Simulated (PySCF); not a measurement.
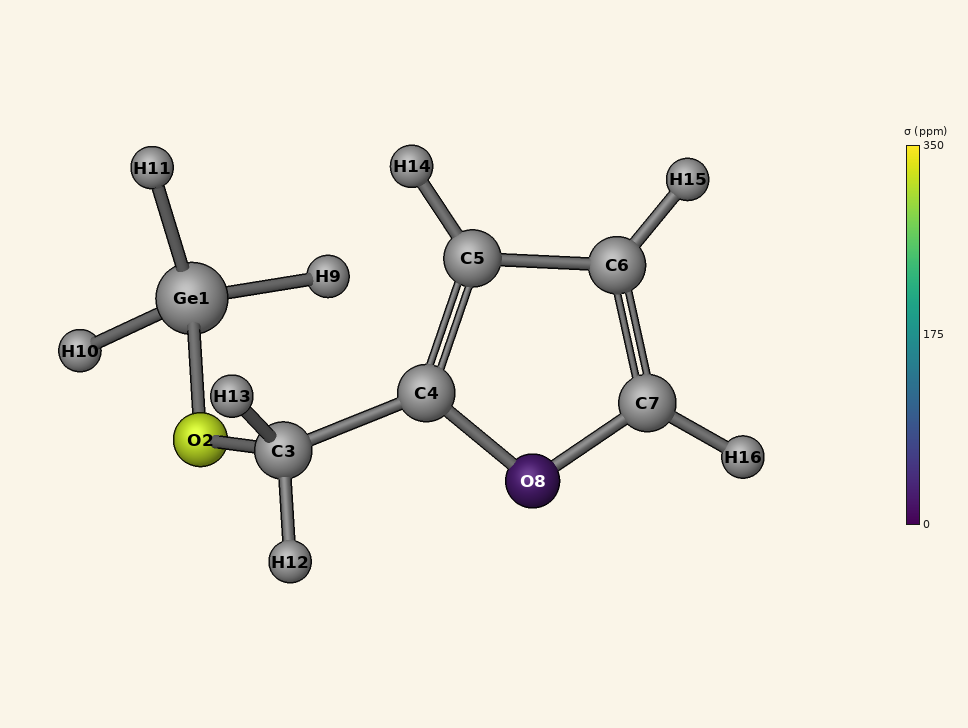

Atoms are coloured by their isotropic NMR shieldings (O only, the others grey). Geometry: an end point of a reaction path computed with GFN2-xTB. Properties computed with GIAO PBE0/pcSseg-1 NMR shielding, non-relativistic, gas phase (PySCF 2.14.0).

Give the isotropic NMR shieldings of the O atoms atom by atom.

| atom | σ (ppm) |
| --- | --- |
| O2 | 317.1 |
| O8 | 25.8 |

Cost: the PBE0/pcSseg-1 NMR shielding run behind this (16 atoms in its input) took 31 s on one thread of Intel Xeon Platinum 8375C, with a peak memory of 0.87 GiB. The host was shared with other jobs, which can slow a run.
